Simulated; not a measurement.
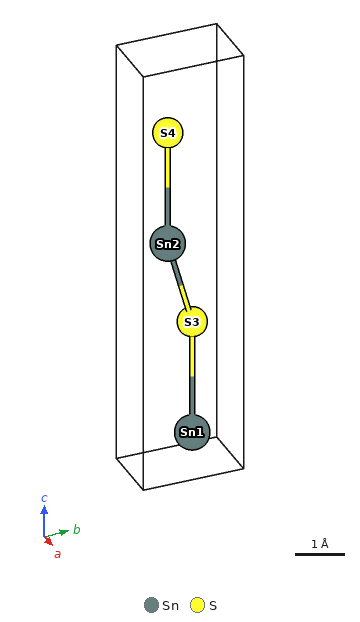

Figure 1. The structure (ball-and-stick view of the cell of the calculation, seen slightly off an axis; atoms are numbered from 1 in the order of the input).

# Single-point calculation of SnS

SnS (P6₃mc, 4 atoms in the cell), computed with DFT, PBE, all-electron LAPW, scalar-relativistic, no spin polarisation.

It belongs to a series of runs on one base structure; here: wurtzite relaxed under pressure, LAPW. Figures and captions count atoms from 1; the log counts them from 0 in places.

Log:
```
Sn: projections on atomic orbitals take those of the free atom 1s2 2s2 2p6 3s2 3p6 3d10 4s2 4p6 4d10 5s2 5p2, of charge +0.00 (hamiltonian.pseudopotentials.projection_atoms)
S: projections on atomic orbitals take those of the free atom 1s2 2s2 2p6 3s2 3p4, of charge +0.00 (hamiltonian.pseudopotentials.projection_atoms)
LAPW: plane waves up to 9.026 Å⁻¹, error target 5.0e-4 eV per atom; small_component_spin mean_spin; S in spheres of 1.036 Å, 14 of its electrons in bands, Dirac shells []; Sn in spheres of 1.335 Å, 22 of its electrons in bands, Dirac shells [] (how accurate: hamiltonian.pseudopotentials.lapw.basis_error, Limitations)
Engine: dft, aarch64-unknown-linux-gnu
Pseudopotentials: kind: all_electron
Pseudopotential: Sn, LAPW, valence charge 22, lapw/all_electron/scalar/gaussian/Sn, Koelling and Harmon's equation, gaussian nucleus
Pseudopotential: S, LAPW, valence charge 14, lapw/all_electron/scalar/gaussian/S, Koelling and Harmon's equation, gaussian nucleus
Functional definition: PBE
  parameter kappa = 0.804
  parameter beta = 0.06672455060314922
  exchange = pbe_x(kappa = kappa, mu = beta*pi^2/3)
  correlation = pbe_c(beta = beta)
Crystal: 4 atoms, lattice volume = 59.395 Å³
Basis set: ecut = 310.3789307185663 eV, 727 PW (Γ), exchange–correlation at level 2
Bands: 44, of which v1, the nominal top of the filled ones, is band 36 counted from 1 (35 counted from 0)
Symmetry: 12 space group operations
Space group: P63mc (ITA 186), of the structure as read, at distance tolerance 3.9e-5 Å
k-points: 56 of 600 (time reversal used)
Non-local potential: Sn, projectors of the file, none
Non-local potential: S, projectors of the file, none
Initial density: superposition of atomic densities (chi_scale 0.1, normalization cell, long waves kept (reshape's long-wave potential 0.03 eV rms))
Initial wavefunctions: plane waves of lowest kinetic energy (no species holds an atomic orbital)
Functional: x = pbe(κ = 0.804, μ = 0.2195149727645171), c = pbe(β = 0.06672455060314922)
iter 1 solved again at ethr=1.41e-3 eV; its pass at ethr=1.00e-1 eV (dr2=1.01e0 eV) is discarded
SCF iter   1: F=—  HF=-357898.752812 eV  |F-HF|=—  |Δ(HF+E_count)|=         —  Δρ=3.09e-2  dr2=1.02e0  ethr=1.41e-3  ⟨swp⟩=2.0  Hψ=16814  notcnv=0
preconditioner: auto → Kerker (q_TF=auto, 2.817 Å⁻¹)  [metal: Δε(μ)=0.059 eV  Ē_g=19.418 eV  σ=0.080 eV  W_gap=0.18  n_scr=24 (ndim 8)  ℏωp=30.5 eV  f_vac=0.000  D(μ)=1.90/eV (n_scr^D=6)]
SCF iter   2: F=—  HF=-357898.480934 eV  |F-HF|=—  |Δ(HF+E_count)|=   2.72e-1  Δρ=1.60e-2  dr2=2.34e-1  ethr=1.41e-3  ⟨swp⟩=2.4  Hψ=7149  notcnv=0
SCF iter   3: F=—  HF=-357898.437568 eV  |F-HF|=—  |Δ(HF+E_count)|=   4.34e-2  Δρ=7.70e-3  dr2=5.55e-2  ethr=3.25e-4  ⟨swp⟩=2.0  Hψ=7051  notcnv=0
iter 4 solved again at ethr=4.41e-6 eV; its pass at ethr=7.71e-5 eV (dr2=3.18e-3 eV) is discarded
SCF iter   4: F=—  HF=-357898.432076 eV  |F-HF|=—  |Δ(HF+E_count)|=         —  Δρ=1.87e-3  dr2=3.17e-3  ethr=4.41e-6  ⟨swp⟩=2.0  Hψ=11873  notcnv=0
the basis was enlarged: its passes take 354.5 KiB over the memory plan, 1 of 1 planned eigensolver slots
SCF iter   5: F=—  HF=-357898.430673 eV  |F-HF|=—  |Δ(HF+E_count)|=   1.40e-3  Δρ=6.35e-4  dr2=3.64e-4  ethr=4.40e-6  ⟨swp⟩=2.0  Hψ=6694  notcnv=0
SCF iter   6: F=—  HF=-357898.430631 eV  |F-HF|=—  |Δ(HF+E_count)|=   4.27e-5  Δρ=2.57e-4  dr2=6.85e-5  ethr=5.05e-7  ⟨swp⟩=2.0  Hψ=6696  notcnv=0
SCF iter   7: F=—  HF=-357898.430626 eV  |F-HF|=—  |Δ(HF+E_count)|=   4.81e-6  Δρ=6.47e-5  dr2=3.36e-6  ethr=9.52e-8  ⟨swp⟩=2.8  Hψ=6787  notcnv=0
SCF iter   8: F=—  HF=-357898.430626 eV  |F-HF|=—  |Δ(HF+E_count)|=   3.60e-7  Δρ=2.09e-5  dr2=2.84e-7  ethr=4.67e-9  ⟨swp⟩=2.3  Hψ=6712  notcnv=0
SCF iter   9: F=-357898.430625 eV  HF=-357898.430625 eV  |F-HF|=3.27e-8  |Δ(HF+E_count)|=   1.29e-7  Δρ=7.51e-6  dr2=3.81e-8  ethr=3.95e-10  ⟨swp⟩=2.0  Hψ=6694  notcnv=0
SCF 1 converged in 9 iterations: F = -357898.430625 eV  dr2 = 3.81e-8
```

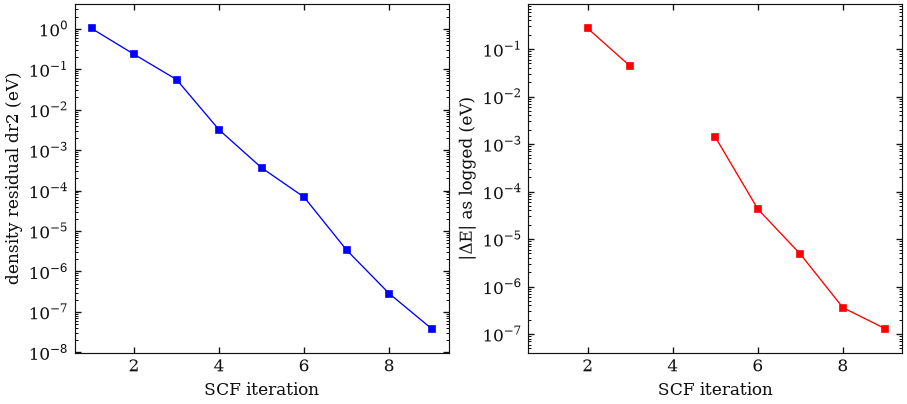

Figure 2. Convergence of the self-consistent field: density residual dr2 and size of the energy change against the SCF iteration. The residual falls at every step.

```
SCF converged after 9 iterations
Free energy (F): -357898.430625 eV
Harris-Foulkes:  -357898.430625 eV  (|F-HF|=3.27e-8)
Internal energy: -357898.394925 eV  (E = F + TS)
E sigma→0 (E₀):  -357898.412775 eV
Entropy (-TS):   -0.035700 eV (-8.925 meV/atom)
Fermi energy:    19.950932 eV
--- Per-component energies (eV) ---
  E_band       = -3332.700745
  E_kinetic    = 375452.666131
  E_xc         = -10405.860612
  E_electrostatic = -722945.200444  (all electrons and nuclei)
  E_smearing   = -0.035700  (= −TS)
  E_closure    = 0.000000  (closes the sum)
  E_atoms      = -357888.385574  (free atoms, spherical and without spin; not in F)
  Σ components = -357898.430625   (vs F -357898.430625, Δ=0.00e0)
  Basis errors (estimates in eV, not in F): energy 2.1e-4 per atom: plane waves 1.9e-4 (1.0e-4 summed), levels above the bands 5.3e-43, relativity 1.5e-8, radial functions 2.4e-5, core shells 1.9e-7; eigenvalues (radial functions only) 5.4e-7; not estimated: angular momenta, meshes, grids; target (lapw.basis_error) 5.0e-4; muffin-tin radii S 1.036 Å, Sn 1.335 Å
--- Forces (eV/Å), atoms counted from 1 ---
  atom   1  Sn    -0.00000000    -0.00000000     0.00057845
  atom   2  Sn     0.00000000     0.00000000     0.00057845
  atom   3  S     -0.00000000    -0.00000000    -0.00055064
  atom   4  S      0.00000000     0.00000000    -0.00055064
  max |Σ_I F_I| component: 5.56e-5 eV/Å
--- Stress (GPa, compression-positive) ---
       66.942370       0.000000      -0.000000
        0.000000      66.942370      -0.000000
       -0.000000      -0.000000      66.922479
  P = ⅓ Tr σ = 66.9357 GPa (669.357 kbar)
--- Band table (eV; the first three rows and the last of 56) ---
  k-point 0: bands = ["-186.2255", "-186.2255", "-131.0193", "-131.0193", "-130.9857", "-130.9857", "-130.9857", "-130.9857", "-110.0952", "-110.0952", "-65.8976", "-65.8976", "-65.8976", "-65.8976", "-65.8837", "-65.8837", "-2.7476", "-2.6973", "-2.5205", "-2.5205", "-2.5204", "-2.5204", "-2.0464", "-2.0464", "-2.0447", "-2.0447", "2.2234", "3.1353", "5.8776", "10.3126", "11.2104", "19.0746", "21.0455", "21.7172", "21.7172", "21.9221", "21.9221", "28.1655", "28.3161", "28.7473", "29.9105", "29.9105", "30.2668", "30.2668"]
  k-point 1: bands = ["-186.2255", "-186.2255", "-131.0193", "-131.0193", "-130.9857", "-130.9857", "-130.9857", "-130.9857", "-110.0952", "-110.0952", "-65.8976", "-65.8976", "-65.8976", "-65.8976", "-65.8837", "-65.8837", "-2.7442", "-2.7006", "-2.5205", "-2.5205", "-2.5204", "-2.5204", "-2.0463", "-2.0463", "-2.0448", "-2.0448", "2.2645", "3.0368", "6.0889", "9.4631", "12.1638", "18.0968", "21.7302", "21.7302", "21.9076", "21.9076", "22.0459", "27.6748", "28.4470", "28.7281", "29.9410", "29.9410", "30.2485", "30.2485"]
  k-point 2: bands = ["-186.2255", "-186.2255", "-131.0193", "-131.0193", "-130.9857", "-130.9857", "-130.9857", "-130.9857", "-110.0952", "-110.0952", "-65.8976", "-65.8976", "-65.8976", "-65.8976", "-65.8837", "-65.8837", "-2.7349", "-2.7097", "-2.5205", "-2.5205", "-2.5204", "-2.5204", "-2.0460", "-2.0460", "-2.0451", "-2.0451", "2.3857", "2.8144", "6.6481", "8.3961", "13.5437", "16.5678", "21.7663", "21.7663", "21.8687", "21.8687", "23.6293", "26.6231", "28.5332", "28.6767", "30.0189", "30.0189", "30.1950", "30.1950"]
  k-point 55: bands = ["-186.2255", "-186.2255", "-131.0193", "-131.0193", "-130.9859", "-130.9859", "-130.9858", "-130.9858", "-110.0912", "-110.0912", "-65.9314", "-65.9314", "-65.9236", "-65.9236", "-65.8790", "-65.8790", "-2.4354", "-2.4354", "-2.3803", "-2.3803", "-2.3151", "-2.3151", "-2.2524", "-2.2524", "-2.0988", "-2.0988", "7.3447", "7.3447", "12.4862", "12.4862", "14.1078", "14.1078", "14.3285", "14.3285", "17.1216", "17.1216", "18.6984", "18.6984", "21.6544", "21.6544", "24.9280", "24.9280", "26.9259", "26.9259"]
--- Löwdin populations: 4 sites ---
  site symbol       q [e]
     0     Sn     49.6555
     1     Sn     49.6555
     2      S     16.1672
     3      S     16.1672
  spilling = 0.002686 (of n_electrons = 132.000000)
```

This output came from the following input.

The input:
```yaml
crystal:
  lattice:
    - [2.7846319941, 0.0, 0.0]
    - [-1.3923159971, 2.4115620471, 0.0]
    - [0.0, 0.0, 8.8447698582]
  atoms:
    - { symbol: Sn, position: [0.3333333333, 0.6666666667, 0.0540129237] }
    - { symbol: Sn, position: [0.6666666667, 0.3333333333, 0.5540129237] }
    - { symbol: S, position: [0.3333333333, 0.6666666667, 0.3219870763] }
    - { symbol: S, position: [0.6666666667, 0.3333333333, 0.8219870763] }
kpoints:
  mp_grid: { grid: [10, 10, 6] }
scf:
  occupations: { method: fermi_dirac, width: 0.08 }
hamiltonian:
  xc: pbe
  pseudopotentials: { kind: all_electron, lapw: { basis_error: 0.0005 } }
output:
  forces: true
  stress: true
  eigenvalues: true
  populations: true
```

Run as:
```bash
dft run input.yaml --threads 1 --pin off --max-ram 3584MiB --backend cpu --events-out ev --progress --plain --runs-dir out
```

Summary:

- outcome: converged
- space group (tolerance 0.01 Å): P6₃mc (186)
- electrons in bands (core shells apart): 72
- free energy: −357898.4306 eV
- Fermi energy: 19.951 eV
- pressure: 66.94 GPa
- largest force (length of the vector): 0.001 eV/Å
- hardware: 1 thread of Arm Neoverse V1, 24 GiB of memory available, shared host
- wall time: 97 s
- peak memory: 0.53 GiB

The cell is under a pressure of 67 GPa at this level, so it is not at its equilibrium volume.
